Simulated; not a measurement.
## HfSi2P4 monolayer in a perpendicular field

What dipole does a perpendicular field induce in the HfSi2P4 monolayer? A positive field points along +c.

Main program and level: unnamed code; plane-wave DFT, PBE-D3(BJ), built-in PAW.

### Step 1. Starting point

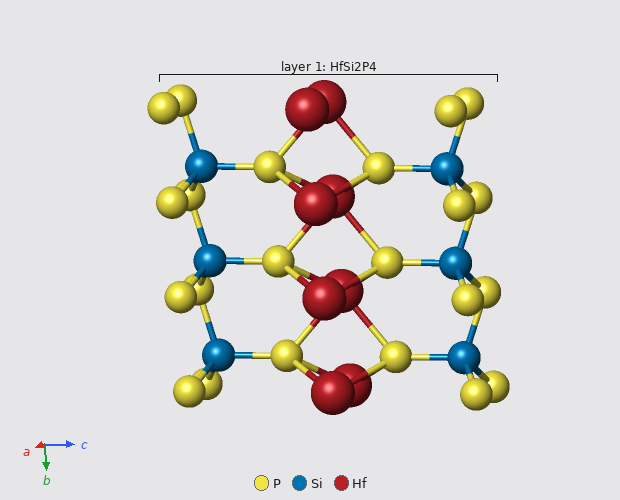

The starting structure, seen from the side, with the c axis across the page (phosphorus yellow, silicon blue, hafnium red). 1×3×1 cells are drawn. Bonds to atoms that aren't drawn are left out. Some periodic images of atoms are drawn too.

The cell holds 7 atoms: 4 P, 2 Si and 1 Hf. Cell: a = 3.480 Å, b = 3.480 Å, c = 48.788 Å, α = 90.0°, β = 90.0°, γ = 120.0°. Vacuum lies along c.

### Step 2. Relaxing the slab

The starting cell is a guess, so the in-plane lattice and the atoms are relaxed first, with the slab cut off from its images along the normal.

input.yaml

```yaml
crystal:
  lattice:
    - [3.48, 0.0, 0.0]
    - [-1.74, 3.0137684052, 0.0]
    - [0.0, 0.0, 48.7875290589]
  atoms:
    - { symbol: P, position: [0.0, 0.0, 0.4089159747] }
    - { symbol: Si, position: [0.3333333333, 0.6666666667, 0.4221250417] }
    - { symbol: P, position: [0.3333333333, 0.6666666667, 0.465373799] }
    - { symbol: Hf, position: [0.0, 0.0, 0.5] }
    - { symbol: P, position: [0.3333333333, 0.6666666667, 0.534626201] }
    - { symbol: Si, position: [0.3333333333, 0.6666666667, 0.5778749583] }
    - { symbol: P, position: [0.0, 0.0, 0.5910840253] }
  periodic: [true, true, false]
kpoints:
  mp_grid: { grid: [12, 12, 1] }
hamiltonian:
  xc: pbe
  dispersion: d3bj
scf:
  occupations: { method: fermi_dirac, width: 0.05 }
  convergence: { dr2_threshold: 1.0e-09 }
relax:
  f_tol: 0.004
  max_steps: 90
  cell: {}
output:
  write_potential: true
  write_density: true
  volumetric_format: npy
```

Started as:

```bash
dft run input.yaml --threads 2 --pin off --max-ram 3072MiB --backend cpu --events-out ev --progress --plain --runs-dir out
```

Numbers of over 12 decimals in the logs are rounded to 6 here.

What it wrote:

```text
Warning: relax.cell: scf.convergence.dr2_threshold = 1e-9 eV is looser than the 1.96222022977e-10 eV advised for a relaxation that steers and ends on the stress (1e-10 eV for each atom of the cell: 7, times the square of relax.cell.stress_2d_tol = 0.05 N/m over 18.9 Å (the atoms' height at the walk's start and 5 Å past either face), 2.647e-2 GPa, over a crystal's default 0.05). What an SCF threshold leaves in a stress goes as its square root, and in the free energy as the threshold itself, and one threshold admits the most on a small cell: [figures from the program's tests cut] Set scf.convergence.dr2_threshold to 1.96222022977e-10 eV or tighter. [rest of the remark cut]
Engine: dft, aarch64-unknown-linux-gnu
Pseudopotentials: kind: paw
Pseudopotential: P, paw, valence charge 5, recommended cutoff 420 eV (normal), P.paw
Pseudopotential: Si, paw, valence charge 4, recommended cutoff 420 eV (normal), Si.paw
Pseudopotential: Hf, paw, valence charge 26, recommended cutoff 420 eV (normal), Hf.paw
Functional definition: PBE
  parameter kappa = 0.804
  parameter beta = 0.066725
  exchange = pbe_x(kappa = kappa, mu = beta*pi^2/3)
  correlation = pbe_c(beta = beta)
Crystal: 7 atoms, lattice volume = 511.679 Å³
Basis set: ecut = 420 eV, 9937 PW (Γ), exchange–correlation on 48×48×720 points (8 copies of the dense FFT grid, shifted against one another)
Bands: 34, of which v1, the nominal top of the filled ones, is band 27 counted from 1 (26 counted from 0)
Symmetry: 12 space group operations
Space group: P-6m2 (ITA 187), of the structure as read, at distance tolerance 8.0e-5 Å
k-points: 19 of 144 (time reversal used)
Non-local potential: P, projectors of the file, l = 0: 2, l = 1: 2, l = 2: 2
Non-local potential: Si, projectors of the file, l = 0: 2, l = 1: 2, l = 2: 2
Non-local potential: Hf, projectors of the file, l = 0: 3, l = 1: 2, l = 2: 2, l = 3: 3
PAW form: soft (Blöchl's): semilocal exchange-correlation on the pseudo side does not see the compensation charge
PAW one-centre angular grid: P, 110 points (default); XC on 64 Gauss nodes
PAW one-centre angular grid: Si, 110 points (default); XC on 64 Gauss nodes
PAW one-centre angular grid: Hf, 590 points (default); XC on 64 Gauss nodes
Initial density: superposition of atomic densities (neutral atoms: chi_scale 0, normalization atom), corrected by the library's trained network
Initial wavefunctions: pseudopotential atomic-orbital guess
Functional: x = pbe(κ = 0.804, μ = 0.219515), c = pbe(β = 0.066725)
SCF iter   1: F=—  HF=-20018.567506 eV  |F-HF|=—  |Δ(HF+E_count)|=         —  Δρ=2.76e-3  dr2=3.62e-1  ethr=1.77e-3  ⟨swp⟩=15.2  Hψ=5395  notcnv=0  defer=11
preconditioner: auto → LDOS  [metal: Δε(μ)=0.038 eV  Ē_g=10.143 eV  σ=0.050 eV  W_gap=0.19  n_scr=28 (ndim 8)  ℏωp=11.1 eV  f_vac=0.733  D(μ)=2.00/eV (n_scr^D=12)  β→1.0]
SCF iter   2: F=—  HF=-20018.585069 eV  |F-HF|=—  |Δ(HF+E_count)|=   1.76e-2  Δρ=3.11e-3  dr2=7.91e-1  ethr=6.70e-4  ⟨swp⟩=4.7  Hψ=1371  notcnv=0  defer=20
SCF iter   3: F=—  HF=-20018.533572 eV  |F-HF|=—  |Δ(HF+E_count)|=   5.15e-2  Δρ=7.00e-4  dr2=6.35e-3  ethr=6.70e-4  ⟨swp⟩=3.5  Hψ=973  notcnv=0  defer=20
SCF iter   4: F=—  HF=-20018.533982 eV  |F-HF|=—  |Δ(HF+E_count)|=   4.10e-4  Δρ=3.02e-4  dr2=1.86e-3  ethr=1.18e-5  ⟨swp⟩=4.2  Hψ=1757  notcnv=0  defer=18
SCF iter   5: F=—  HF=-20018.533809 eV  |F-HF|=—  |Δ(HF+E_count)|=   1.73e-4  Δρ=1.29e-4  dr2=1.94e-4  ethr=3.44e-6  ⟨swp⟩=2.9  Hψ=1014  notcnv=0  defer=18
SCF iter   6: F=—  HF=-20018.533806 eV  |F-HF|=—  |Δ(HF+E_count)|=   2.90e-6  Δρ=5.07e-5  dr2=9.20e-5  ethr=3.60e-7  ⟨swp⟩=3.1  Hψ=1348  notcnv=0  defer=18
SCF iter   7: F=—  HF=-20018.533798 eV  |F-HF|=—  |Δ(HF+E_count)|=   8.21e-6  Δρ=3.18e-5  dr2=5.60e-5  ethr=1.70e-7  ⟨swp⟩=1.1  Hψ=650  notcnv=0  defer=18
SCF iter   8: F=—  HF=-20018.533792 eV  |F-HF|=—  |Δ(HF+E_count)|=   5.72e-6  Δρ=1.49e-5  dr2=1.42e-5  ethr=1.04e-7  ⟨swp⟩=1.7  Hψ=759  notcnv=0  defer=18
SCF iter   9: F=—  HF=-20018.533797 eV  |F-HF|=—  |Δ(HF+E_count)|=   4.69e-6  Δρ=5.23e-6  dr2=1.34e-6  ethr=2.63e-8  ⟨swp⟩=2.8  Hψ=1039  notcnv=0  defer=18
SCF iter  10: F=—  HF=-20018.533820 eV  |F-HF|=—  |Δ(HF+E_count)|=   2.35e-5  Δρ=1.80e-6  dr2=1.63e-7  ethr=2.49e-9  ⟨swp⟩=2.5  Hψ=1203  notcnv=0  defer=18
SCF iter  11: F=—  HF=-20018.533820 eV  |F-HF|=—  |Δ(HF+E_count)|=   1.18e-8  Δρ=3.72e-7  dr2=5.26e-9  ethr=3.01e-10  ⟨swp⟩=2.6  Hψ=1085  notcnv=0  defer=18
SCF iter  12: F=-20018.533820 eV  HF=-20018.533820 eV  |F-HF|=6.18e-10  |Δ(HF+E_count)|=   4.88e-9  Δρ=1.26e-7  dr2=1.51e-10  ethr=1.85e-12  ⟨swp⟩=13.8  Hψ=6262  notcnv=0
SCF 1 converged in 12 iterations: F = -20018.533820 eV  dr2 = 1.51e-10
  greatest PAW one-centre occupation: 0.998 electrons in one spin orbital (limit 2), on the Hf atom at site 3 (counted from 0), in its partial waves of l = 0
relax step   1: F+E_penalty+E_count = -20018.53382032 eV  Δ(F+E_penalty+E_count) = +0.000e0 eV  max|allowed force component| = 3.513e0 eV/Å  Δτ_max = 0.0000 Å  P = +15.796 N/m  Ω = 511.679 Å³  fix = [c, alpha, beta]  reactions: c +0.000 N/m  (12 SCF iters, accepted)
Crystal: 7 atoms, lattice volume = 518.261 Å³
Basis set: ecut = 420 eV, 10069 PW (Γ), exchange–correlation on 48×48×720 points (8 copies of the dense FFT grid, shifted against one another)
Initial density: handed on by an earlier stage of this run
Initial wavefunctions: those handed on with the density
iter 1 solved again at ethr=1.54e-3 eV; its pass at ethr=3.10e-3 eV (dr2=8.33e-1 eV) is discarded
SCF iter   1: F=—  HF=-20020.384949 eV  |F-HF|=—  |Δ(HF+E_count)|=         —  Δρ=7.96e-3  dr2=8.28e-1  ethr=1.54e-3  ⟨swp⟩=2.1  Hψ=5952  notcnv=0
preconditioner: auto → LDOS  [metal: Δε(μ)=0.054 eV  Ē_g=10.046 eV  σ=0.050 eV  W_gap=0.26  n_scr=28 (ndim 8)  ℏωp=11.1 eV  f_vac=0.727  D(μ)=1.65/eV (n_scr^D=10)  β→1.0]
SCF iter   2: F=—  HF=-20020.509855 eV  |F-HF|=—  |Δ(HF+E_count)|=   1.25e-1  Δρ=6.93e-3  dr2=1.38e0  ethr=1.53e-3  ⟨swp⟩=5.4  Hψ=1757  notcnv=0  defer=6
SCF iter   3: F=—  HF=-20020.226234 eV  |F-HF|=—  |Δ(HF+E_count)|=   2.84e-1  Δρ=1.29e-3  dr2=2.73e-2  ethr=1.53e-3  ⟨swp⟩=4.0  Hψ=1361  notcnv=0  defer=22
SCF iter   4: F=—  HF=-20020.224313 eV  |F-HF|=—  |Δ(HF+E_count)|=   1.92e-3  Δρ=5.39e-4  dr2=5.68e-3  ethr=5.05e-5  ⟨swp⟩=3.4  Hψ=1518  notcnv=0  defer=23
SCF iter   5: F=—  HF=-20020.224097 eV  |F-HF|=—  |Δ(HF+E_count)|=   2.16e-4  Δρ=2.39e-4  dr2=6.15e-4  ethr=1.05e-5  ⟨swp⟩=2.8  Hψ=1019  notcnv=0  defer=23
SCF iter   6: F=—  HF=-20020.224090 eV  |F-HF|=—  |Δ(HF+E_count)|=   7.80e-6  Δρ=7.29e-5  dr2=4.44e-5  ethr=1.14e-6  ⟨swp⟩=3.2  Hψ=1408  notcnv=0  defer=23
[...]
SCF iter   5: F=—  HF=-20020.423748 eV  |F-HF|=—  |Δ(HF+E_count)|=   1.86e-4  Δρ=1.08e-4  dr2=6.13e-5  ethr=4.31e-6  ⟨swp⟩=2.7  Hψ=1034  notcnv=0  defer=29
SCF iter   6: F=—  HF=-20020.423745 eV  |F-HF|=—  |Δ(HF+E_count)|=   3.02e-6  Δρ=4.27e-5  dr2=2.35e-5  ethr=1.13e-7  ⟨swp⟩=3.2  Hψ=1457  notcnv=0  defer=29
SCF iter   7: F=—  HF=-20020.423747 eV  |F-HF|=—  |Δ(HF+E_count)|=   1.99e-6  Δρ=1.40e-5  dr2=1.49e-6  ethr=4.36e-8  ⟨swp⟩=3.3  Hψ=1361  notcnv=0  defer=29
SCF iter   8: F=—  HF=-20020.423769 eV  |F-HF|=—  |Δ(HF+E_count)|=   2.25e-5  Δρ=5.40e-6  dr2=1.78e-7  ethr=2.75e-9  ⟨swp⟩=3.2  Hψ=1526  notcnv=0  defer=29
SCF iter   9: F=—  HF=-20020.423769 eV  |F-HF|=—  |Δ(HF+E_count)|=   1.26e-7  Δρ=2.45e-6  dr2=3.10e-8  ethr=3.30e-10  ⟨swp⟩=2.8  Hψ=1332  notcnv=0  defer=29
SCF iter  10: F=—  HF=-20020.423769 eV  |F-HF|=—  |Δ(HF+E_count)|=   2.36e-8  Δρ=5.73e-7  dr2=4.04e-9  ethr=5.74e-11  ⟨swp⟩=3.3  Hψ=1602  notcnv=0  defer=29
SCF iter  11: F=-20020.423769 eV  HF=-20020.423769 eV  |F-HF|=2.47e-9  |Δ(HF+E_count)|=   3.26e-9  Δρ=1.63e-7  dr2=1.50e-10  ethr=1.85e-12  ⟨swp⟩=12.8  Hψ=5754  notcnv=0
SCF 3 converged in 11 iterations: F = -20020.423769 eV  dr2 = 1.50e-10
relax step   3: F+E_penalty+E_count = -20020.42376924 eV  Δ(F+E_penalty+E_count) = -1.996e-1 eV  max|allowed force component| = 1.271e-1 eV/Å  Δτ_max = 0.1518 Å  P = +1.577 N/m  Ω = 531.540 Å³  energy of the carried Pulay correction = -8.447e-4 eV  fix = [c, alpha, beta]  reactions: c +0.000 N/m  (11 SCF iters, accepted)
[...]
relax step   4: F+E_penalty+E_count = -20020.44106947 eV  Δ(F+E_penalty+E_count) = -1.730e-2 eV  max|allowed force component| = 7.499e-2 eV/Å  Δτ_max = 0.0571 Å  P = -0.001 N/m  Ω = 543.177 Å³  energy of the carried Pulay correction = -1.325e-3 eV  fix = [c, alpha, beta]  reactions: c -0.000 N/m  (9 SCF iters, accepted)
[...]
relax step   5: F+E_penalty+E_count = -20020.44185927 eV  Δ(F+E_penalty+E_count) = -7.898e-4 eV  max|allowed force component| = 2.500e-2 eV/Å  Δτ_max = 0.0055 Å  P = +0.011 N/m  Ω = 543.183 Å³  energy of the carried Pulay correction = -1.325e-3 eV  fix = [c, alpha, beta]  reactions: c +0.000 N/m  (8 SCF iters, accepted)
[...]
relax step   6: F+E_penalty+E_count = -20020.44190239 eV  Δ(F+E_penalty+E_count) = -4.312e-5 eV  max|allowed force component| = 7.360e-4 eV/Å  Δτ_max = 0.0022 Å  P = +0.001 N/m  Ω = 543.188 Å³  energy of the carried Pulay correction = -1.325e-3 eV  fix = [c, alpha, beta]  reactions: c +0.000 N/m  (7 SCF iters, accepted)
Initial wavefunctions: pseudopotential atomic-orbital guess (no wavefunctions were taken with the density)
iter 1 solved again at ethr=1.36e-7 eV; its pass at ethr=3.10e-3 eV (dr2=7.33e-5 eV) is discarded
SCF iter   1: F=—  HF=-20020.443862 eV  |F-HF|=—  |Δ(HF+E_count)|=         —  Δρ=3.28e-5  dr2=6.33e-7  ethr=1.36e-7  ⟨swp⟩=6.4  Hψ=8561  notcnv=0
preconditioner: auto → LDOS  [metal: Δε(μ)=0.103 eV  Ē_g=9.850 eV  σ=0.050 eV  W_gap=0.47  n_scr=28 (ndim 8)  ℏωp=10.8 eV  f_vac=0.724  D(μ)=1.05/eV (n_scr^D=8)  β→1.0]
SCF iter   2: F=—  HF=-20020.443922 eV  |F-HF|=—  |Δ(HF+E_count)|=   5.99e-5  Δρ=1.80e-5  dr2=1.50e-6  ethr=1.17e-9  ⟨swp⟩=3.9  Hψ=1839  notcnv=0
SCF iter   3: F=—  HF=-20020.443919 eV  |F-HF|=—  |Δ(HF+E_count)|=   2.74e-6  Δρ=4.89e-6  dr2=2.47e-7  ethr=1.17e-9  ⟨swp⟩=3.3  Hψ=1426  notcnv=0
SCF iter   4: F=—  HF=-20020.443919 eV  |F-HF|=—  |Δ(HF+E_count)|=   3.51e-8  Δρ=1.09e-6  dr2=2.20e-8  ethr=4.57e-10  ⟨swp⟩=2.9  Hψ=1504  notcnv=0
SCF iter   5: F=—  HF=-20020.443919 eV  |F-HF|=—  |Δ(HF+E_count)|=   2.91e-9  Δρ=4.47e-7  dr2=4.05e-9  ethr=4.08e-11  ⟨swp⟩=3.8  Hψ=1544  notcnv=0
SCF iter   6: F=-20020.443919 eV  HF=-20020.443919 eV  |F-HF|=3.20e-9  |Δ(HF+E_count)|=   7.67e-9  Δρ=1.71e-7  dr2=3.85e-10  ethr=1.85e-12  ⟨swp⟩=14.2  Hψ=6601  notcnv=0
SCF 7 converged in 6 iterations: F = -20020.443919 eV  dr2 = 3.85e-10
relax step   7: F+E_penalty+E_count = -20020.44391879 eV  Δ(F+E_penalty+E_count) = -2.016e-3 eV  max|allowed force component| = 1.484e-3 eV/Å  Δτ_max = 0.0000 Å  P = +0.037 N/m  Ω = 543.188 Å³  fix = [c, alpha, beta]  reactions: c +0.000 N/m  stress off target by 3.69e-2 N/m on what of the cell is left free  SCF on the basis re-selected at this cell (its energy is not comparable with the rows above)  (6 SCF iters)
basis re-selected at this cell: Δ(F+E_penalty+E_count) = -2.016e-3 eV, ΔP = +0.036 N/m vs the last step (what re-selecting the basis moved, of the pressure what is left beyond the Pulay correction that the steps carried, after the strain that the cell walked since its last selection, with what the two solves' SCF thresholds leave and, on support functions, any second-order correction that the steps lacked; it is no m [...]
SCF converged after 6 iterations
Free energy (F): -20020.443919 eV
Harris-Foulkes:  -20020.443919 eV  (|F-HF|=3.20e-9)
Internal energy: -20020.435187 eV  (E = F + TS)
E sigma→0 (E₀):  -20020.439553 eV
Entropy (-TS):   -0.008732 eV (-1.247 meV/atom)
Fermi energy:    -5.513373 eV
--- Per-component energies (eV) ---
  E_band       = -924.335035
  E_kinetic    = 788.505297
  E_local      = -226331.313960  (includes V_loc(G=0)·N_el)
  E_nonlocal   = -1056.771343
  E_hartree    = 112445.818321
  E_xc         = -657.505908
  E_vxc        = -604.141524  (∫ρ·V_xc dr)
  E_paw        = -10230.676843  (= ΣΔE_a)
  E_vpaw       = 1387.743577  (= ΣTr[D̂ρ^β])
  E_aug_tail   = 0.000024  (compensation charges beyond the density's cutoff)
  E_ewald      = 105023.734305
  E_disp       = -2.225079  (pairwise vdW)
  E_smearing   = -0.008732  (= −TS)
  E_closure    = 0.000000  (closes the sum)
  Σ components = -20020.443919   (vs F -20020.443919, Δ=0.00e0)
--- Forces (eV/Å), atoms counted from 1 ---
  atom   1  P     -0.00000000    -0.00000000     0.00038536
  atom   2  Si    -0.00000000    -0.00000000    -0.00091134
  atom   3  P      0.00000000    -0.00000000     0.00148400
  atom   4  Hf     0.00000000     0.00000000     0.00000000
  atom   5  P      0.00000000    -0.00000000    -0.00148400
  atom   6  Si    -0.00000000    -0.00000000     0.00091134
  atom   7  P     -0.00000000    -0.00000000    -0.00038536
  max |Σ_I F_I| component: 1.30e-16 eV/Å
--- 2D stress c σ (N/m, compression-positive) ---
        0.036941       0.000000       0.000000
        0.000000       0.036941       0.000000
        0.000000       0.000000       0.000000
  P = ½ c Tr σ = 0.0369 N/m
--- Band table (eV; the first three rows and the last of 19) ---
  k-point 0: bands = [... 23 lower, -6.5570, -6.3978, -5.4365, -5.4365, -4.6575, -3.0346, -2.8613, -2.5886, ... 3 higher]
  k-point 1: bands = [... 23 lower, -6.5746, -6.4231, -5.6457, -5.5756, -4.5868, -2.8507, -2.8302, -2.4029, ... 3 higher]
  k-point 2: bands = [... 23 lower, -6.5717, -6.4329, -6.1525, -5.9089, -4.6973, -3.2234, -3.1540, -2.1221, ... 3 higher]
  k-point 18: bands = [... 23 lower, -8.2303, -7.9561, -6.8444, -6.0225, -4.0637, -3.1534, -3.1527, -2.6336, ... 3 higher]
  the weakly bound empty levels are not read free of the cell's end (no_gap_told)
--- Relaxed structure (6 steps of the walk, 6 accepted, 1 SCFs on fresh bases) ---
  F+E_penalty+E_count = -20020.44391879 eV   max|allowed force component| = 1.484e-3 eV/Å   (the final SCF, on the basis selected at the relaxed cell)
  cell:  # Å, volume = 543.1876 Å³
    - [3.585545, 0.0, 0.0]
    - [-1.792773, 3.105173, 0.0]
    - [0.0, 0.0, 48.7875290589]
  atoms:
    - { symbol: P, position: [1.0573552618554966e-17, -5.1357255561990634e-17, 0.402919] }
    - { symbol: Si, position: [0.333333, 0.666667, 0.422998] }
    - { symbol: P, position: [0.333333, 0.666667, 0.468684] }
    - { symbol: Hf, position: [1.0573552618555002e-17, -5.1357255561990634e-17, 0.500000] }
    - { symbol: P, position: [0.333333, 0.666667, 0.531316] }
    - { symbol: Si, position: [0.333333, 0.666667, 0.577002] }
    - { symbol: P, position: [1.0573552618554966e-17, -5.1357255561990634e-17, 0.597081] }
```

Run time: 2.6 min. Hardware: 2 threads of Arm Neoverse V1, shared host; peak memory 0.81 GiB; 5.1 min of CPU time.

The steps of the relaxation:

```csv
step,energy less that of the first step (eV),largest force component (eV/Å),volume (Å³)
1,0.0000,3.5125,511.68
2,-1.6903,0.9139,518.26
3,-1.8899,0.1271,531.54
4,-1.9072,0.0750,543.18
5,-1.9080,0.0250,543.18
6,-1.9081,0.0007,543.19
7*,-1.9101,0.0015,543.19
```

Relaxation steps marked * repeat the geometry before them on a plane-wave basis chosen anew for their cell, so energy and pressure can jump there.

Forces are held to the 12 operations that the run works with; a distortion that breaks them can't arise in this run.

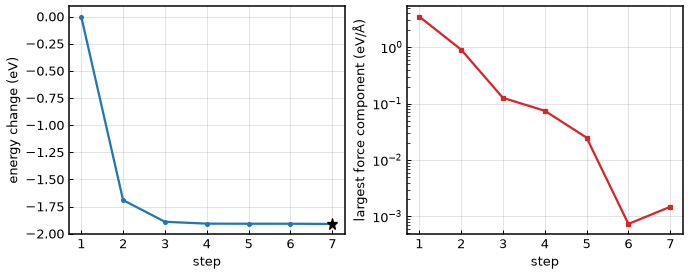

Energy and largest force along the relaxation. Stars mark steps on a basis chosen anew.

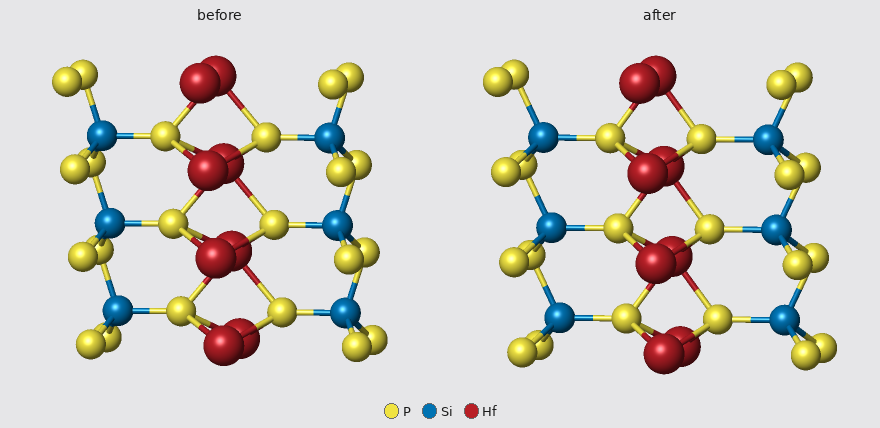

Before and after, at one scale. Bonds to atoms that aren't drawn are left out.

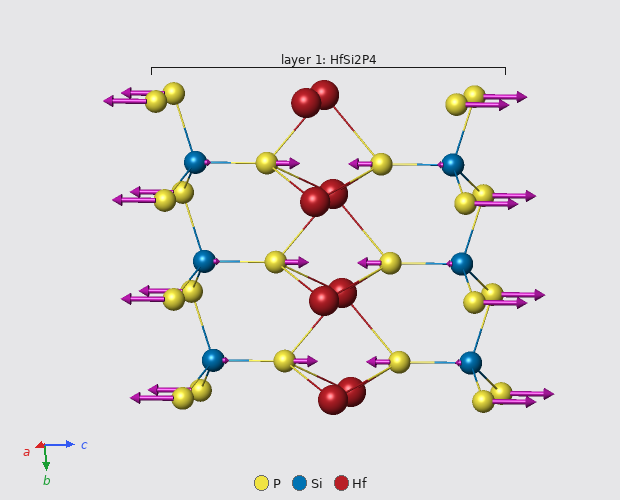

Displacements in the relaxation, exaggerated, measured against the changing cell; the longest in the cell stands for 0.29 Å. Bonds to atoms that aren't drawn are left out. 1×3×1 cells are drawn. Some periodic images of atoms are drawn too.

```csv
cell as run,before,after,change
a (Å),3.480,3.586,+3.0 %
b (Å),3.480,3.586,+3.0 %
```

The atoms that moved most (Å, along periodic axes as changes of fractional coordinates times the final cell, across vacuum about the mean position):

```csv
atom,dx,dy,dz,length
P7,0.000,0.000,0.293,0.293
P1,0.000,0.000,-0.293,0.293
P3,0.000,0.000,0.162,0.162
P5,0.000,0.000,-0.162,0.162
Si2,0.000,0.000,0.043,0.043
Si6,0.000,0.000,-0.043,0.043
```

This step gave:

```
energy at zero smearing : -20020.4396 eV
```

The lattice constant a goes from 3.480 to 3.586 Å.

(Continued in part 2 of 2.)

[Logs are printed without paths, hosts, clocks, repeated set-up lines and the standing remarks that a program may print on its own settings, such as how far it seeks lower states.]

[Hosts, paths, dates, database ids (printed as entryN), source tags and the programs' standing remarks are cut or masked in the printed files.]

[Maps of the electrostatic potential energy from the program leave out the sawtooth potential of an applied field or a dipole correction, so their vacuum need not be flat; planar profiles and work functions include it.]
